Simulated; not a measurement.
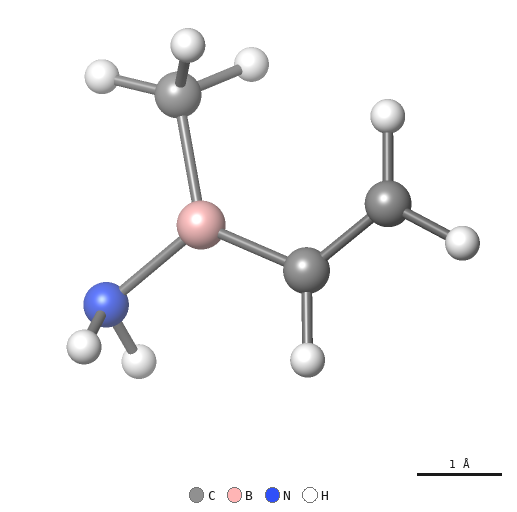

C₃H₈BN (coarse preliminary run), before the relaxation. A ball-and-stick model, seen from a free direction.

The start comes from a force field.

Method: RKS PBE-D4/def2-SVP.

Input
```yaml
crystal:
  periodic: [false, false, false]
  atoms:
    - {symbol: C, position_ang: [-1.957100, 0.157700, 0.200000]}
    - {symbol: C, position_ang: [-0.958900, 0.392200, -0.615600]}
    - {symbol: B, position_ang: [0.485100, 0.006900, -0.222100]}
    - {symbol: C, position_ang: [0.920300, -0.640100, 1.201800]}
    - {symbol: N, position_ang: [1.658200, 0.253300, -1.204400]}
    - {symbol: H, position_ang: [-2.997800, 0.506200, -0.145800]}
    - {symbol: H, position_ang: [-1.872200, -0.235200, 1.178600]}
    - {symbol: H, position_ang: [-1.076100, 0.856000, -1.599000]}
    - {symbol: H, position_ang: [1.939600, -0.828100, 1.329800]}
    - {symbol: H, position_ang: [0.301000, -1.609300, 1.330800]}
    - {symbol: H, position_ang: [0.529300, 0.040400, 2.038700]}
    - {symbol: H, position_ang: [1.446900, -0.242400, -2.052100]}
    - {symbol: H, position_ang: [1.602000, 1.307600, -1.425700]}
basis:
  gaussian: {orbitals: def2-SVP}
hamiltonian: {xc: pbe, dispersion: d4}
relax: {f_tol: 0.03, max_steps: 200}
```

Run as
```bash
dft run in.yaml --threads 4 --pin off --events-out ev --progress --plain --max-ram 10444MiB
```

> Predict the outcome.

The atom that moves furthest after the best rigid fit is H12 (1.40 Å). Largest moves by element: H 1.40 Å, N 0.22 Å, C 0.14 Å, B 0.06 Å. Among the contacts that change: B3–N5 1.550 → 1.410 Å, C4–H9 1.044 → 1.110 Å, N5–H13 1.079 → 1.021 Å, C1–H6 1.151 → 1.104 Å. Bond angles that change, for instance: B3–N5–H13 104.2° → 123.2°, B3–N5–H12 107.3° → 123.4°, C1–C2–H8 123.6° → 116.7°. After 13 geometry steps the energy has fallen by 1.690 eV. The largest force component goes from 4.2 to 0.028 eV/Å. Cost: 17 s on 4 threads of Arm Neoverse V1 (shared host).

Final geometry:

```xyz
13

C    -2.0644    0.2382    0.2336
C    -1.0116    0.4668   -0.5815
B     0.4699    0.0428   -0.2640
C     0.8734   -0.6745    1.0927
N     1.4526    0.3255   -1.2345
H    -3.0944    0.5460   -0.0167
H    -1.9372   -0.2731    1.2046
H    -1.2255    0.9877   -1.5374
H     1.9492   -0.9386    1.1582
H     0.2893   -1.6083    1.2376
H     0.6338   -0.0266    1.9631
H     2.4393    0.0904   -1.1201
H     1.2459    0.7888   -2.1206
```

After the run, drawn alike:

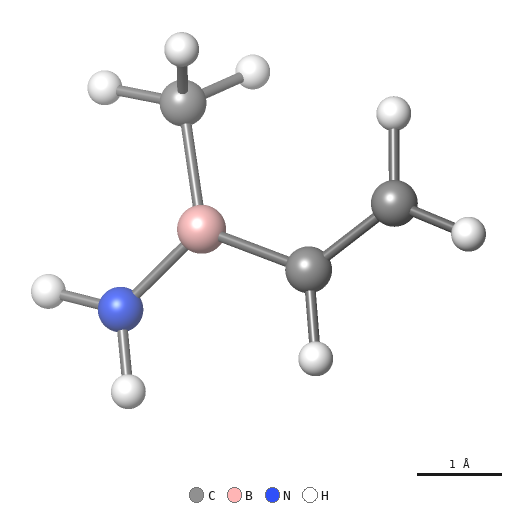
